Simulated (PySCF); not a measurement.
**Run report: CH₂F₂, core-level calculation**

System: CH₂F₂, SMILES FCF.
Method: delta-SCF UKS SCAN, def2-TZVP on the ionised atom, pcseg-1 elsewhere, spin-free X2C (PySCF 2.14.0).

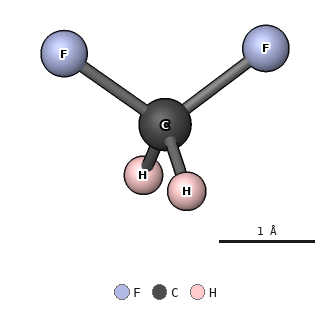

*The input geometry (ball-and-stick view, seen at a tilt).*

**Input**
```
{"job": {"kind": "xps", "basis": "def2-TZVP"}, "charge": 0, "multiplicity": 1}
F     -1.066845     0.843986    -0.051491
C      0.014705     0.047199     0.000559
F      1.125405     0.804026    -0.008139
H     -0.014811    -0.537642     0.937040
H      0.020008    -0.608604    -0.888206
```

The first line tells a small driver script what to run in PySCF; the rest is the geometry in Å.

Machine: 1 CPU thread, shared host.

Command:
```bash
OMP_NUM_THREADS=1 python <driver script> task.json out
```

**The program's output**
```
ground state, core basis on atom 0 (F), 69 functions
  cycle   1  E = -239.05879349  |g| = 6.32e-01
  cycle   2  E = -238.94624497  |g| = 1.08e+00
  cycle   3  E = -239.11652723  |g| = 4.38e-02
  cycle   4  E = -239.11673861  |g| = 3.00e-02
  cycle   5  E = -239.11687075  |g| = 6.99e-03
  cycle   6  E = -239.11687905  |g| = 1.71e-03
  cycle   7  E = -239.11687766  |g| = 5.26e-04
  cycle   8  E = -239.11688083  |g| = 2.30e-05
  E(ground) = -239.11265351 Eh
hole in F 1s of atom 0
  cycle   1  E = -212.74922194  |g| = 2.45e+00
  cycle   2  E = -212.62618636  |g| = 1.92e+00
  cycle   3  E = -213.47117664  |g| = 6.07e-01
  cycle   4  E = -213.53903337  |g| = 3.99e-01
  cycle   5  E = -213.58944737  |g| = 4.00e-02
  cycle   6  E = -213.58995961  |g| = 7.43e-03
  cycle   7  E = -213.58998149  |g| = 2.20e-03
  cycle   8  E = -213.58998352  |g| = 4.45e-04
  E(ion) = -213.59254374 Eh   <S^2> = 0.7562   hole on atom = 1.000   binding energy = 694.438 eV
ground state, core basis on atom 1 (C), 69 functions
  cycle   1  E = -239.08309146  |g| = 8.18e-02
  cycle   2  E = -239.08136925  |g| = 1.33e-01
  cycle   3  E = -239.08406741  |g| = 8.08e-03
  cycle   4  E = -239.08407923  |g| = 2.38e-03
  cycle   5  E = -239.08408123  |g| = 9.79e-04
  cycle   6  E = -239.08408119  |g| = 2.16e-04
  E(ground) = -239.07718667 Eh
hole in C 1s of atom 1
  cycle   1  E = -227.68103432  |g| = 1.45e+00
  cycle   2  E = -226.87165580  |g| = 1.91e+00
  cycle   3  E = -228.06651544  |g| = 5.98e-01
  cycle   4  E = -228.16799901  |g| = 2.08e-01
  cycle   5  E = -228.18230261  |g| = 2.14e-02
  cycle   6  E = -228.18249889  |g| = 4.96e-03
  cycle   7  E = -228.18251854  |g| = 2.18e-03
  cycle   8  E = -228.18252296  |g| = 2.48e-03
  cycle   9  E = -228.18252500  |g| = 7.37e-04
  cycle  10  E = -228.18252476  |g| = 5.58e-05
  E(ion) = -228.17716771 Eh   <S^2> = 0.7697   hole on atom = 1.000   binding energy = 296.605 eV
```

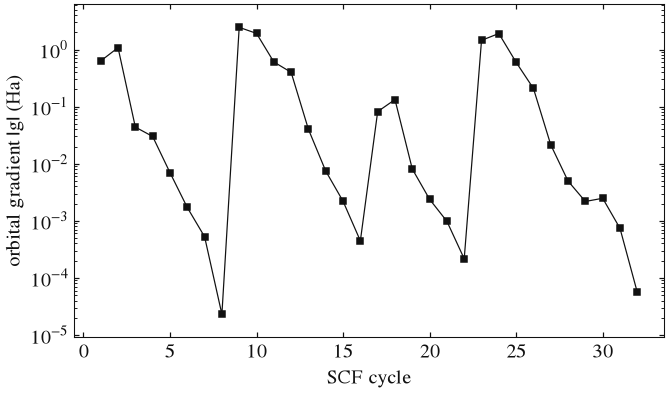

*Convergence of the self-consistent field: orbital gradient |g| against the SCF cycle.*

All cycles printed in the log are drawn one after another.

**Summary**

- outcome: converged
- wall time: 2.4 s
- peak memory: 0.34 GiB

Hardware: one thread of Arm Neoverse V2. The machine was shared with other jobs.
